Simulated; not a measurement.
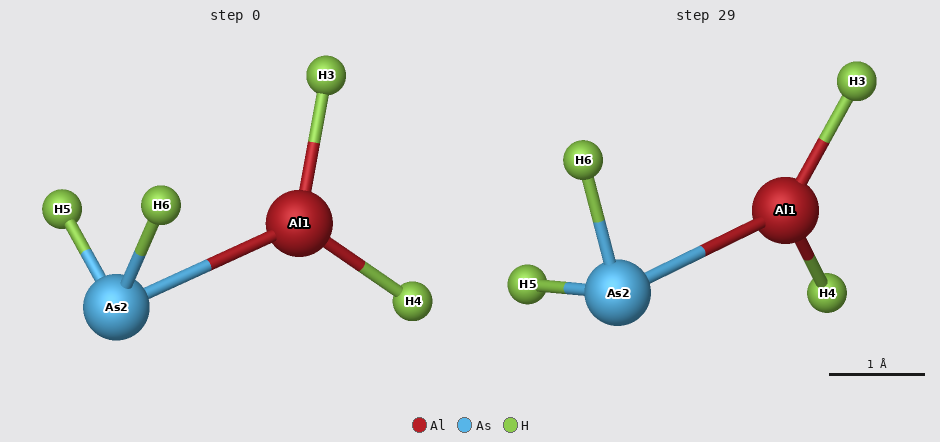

The structure of AlAsH$_{4}$ before (left) and after (right) a relaxation, at one scale.

A ball-and-stick model, seen at a tilt.

Level of theory: RKS PBE0-D4/def2-TZVP.

Input file:
```yaml
crystal:
  periodic: [false, false, false]
  atoms:
    - {symbol: Al, position_ang: [-0.261895, -0.801773, -0.121859]}
    - {symbol: As, position_ang: [-0.321145, 1.590396, -0.335817]}
    - {symbol: H, position_ang: [0.887235, -1.550830, 0.673560]}
    - {symbol: H, position_ang: [-1.325028, -1.886780, -0.697737]}
    - {symbol: H, position_ang: [1.001440, 1.360425, -0.561272]}
    - {symbol: H, position_ang: [0.026419, 1.435316, 1.160040]}
basis:
  gaussian: {orbitals: def2-TZVP}
hamiltonian: {xc: pbe0, dispersion: d4}
relax: {f_tol: 0.01, max_steps: 30, max_displacement: 0.05}
```

Command:
```bash
dft run in.yaml --threads 2 --pin off --events-out ev --progress --plain --max-ram 3481MiB
```

What changed between the two?

Answer. The relaxation stopped without meeting its thresholds, so the last structure isn't shown to be converged. It used up its limit of 30 steps. The energy falls by 0.529 eV in 29 geometry steps. The largest force component goes from 4.4 to 0.073 eV/Å. H5 moves most after the best rigid fit: 0.81 Å. By element the largest moves are H 0.81 Å, As 0.49 Å, Al 0.22 Å. Some distances before and after: As2–H5 1.361 → 1.529 Å, Al1–H4 1.625 → 1.589 Å, Al1–As2 2.402 → 2.431 Å, As2–H6 1.544 → 1.524 Å. Among the angles between lasting bonds that change: Al1–As2–H6 78.9° → 92.1°, H3–Al1–H4 109.7° → 120.3°, As2–Al1–H4 128.1° → 118.0°. Among other motions, groups turn about Al1–As2 by about 75°.

The run behind this (6 atoms in its input) lasted 3.2 min of wall time on 2 threads of Intel Xeon at 2.5 GHz. The host was shared, and the program was a development build.
